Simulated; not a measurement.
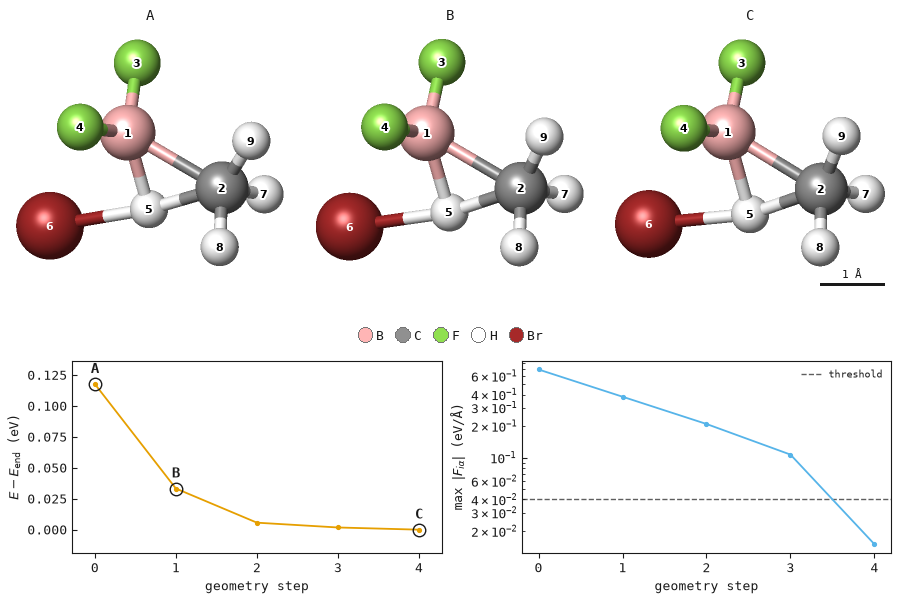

Frames of a constrained relaxation of CH₄BBrF₂, marked on the history of the run. The picture is a ball-and-stick view, seen at a tilt.

The reaction that was planned forms B1–Br6, C2–H5 and breaks B1–C2, H5–Br6 (atoms numbered from 1 in input order).

Level of theory: RKS PBE0-D4/def2-SVP. (held fixed: the distance between atoms 1 (B) and 6 (Br), the distance between atoms 2 (C) and 5 (H), the distance between atoms 1 (B) and 2 (C), the distance between atoms 5 (H) and 6 (Br), counting from 1; force threshold 0.04 eV/Å; at most 150 steps)

Question: Describe the path.

Answer: The largest move after the best rigid fit is that of H9, 0.18 Å. By element the largest moves are H 0.18 Å, F 0.08 Å, Br 0.03 Å, C 0.03 Å, B 0.01 Å. Near-neighbour distances that change, for instance: B1–H5 1.343 → 1.440 Å, C2–H7 1.088 → 1.097 Å. Among the angles between lasting bonds that change: B1–C2–H9 96.2° → 85.8°, B1–H5–Br6 95.6° → 92.3°, F3–B1–F4 117.7° → 121.0°. The energy falls by 0.118 eV in 4 geometry steps. The largest force component left free by the constraints goes from 0.69 to 0.015 eV/Å. The run took 6 s on 8 threads of AMD EPYC 7R43 64-Core, on a shared host. From step 0 to 1: H9 moves most (0.13 Å), energy −0.084 eV. From step 1 to 4: H9 moves most (0.05 Å), energy −0.033 eV.

```
step  E − E(0), eV  largest force component, eV/Å
   0        0.0000                         0.6925
   1       -0.0845                         0.3811
   2       -0.1121                         0.2095
   3       -0.1159                         0.1070
   4       -0.1177                         0.0150
```
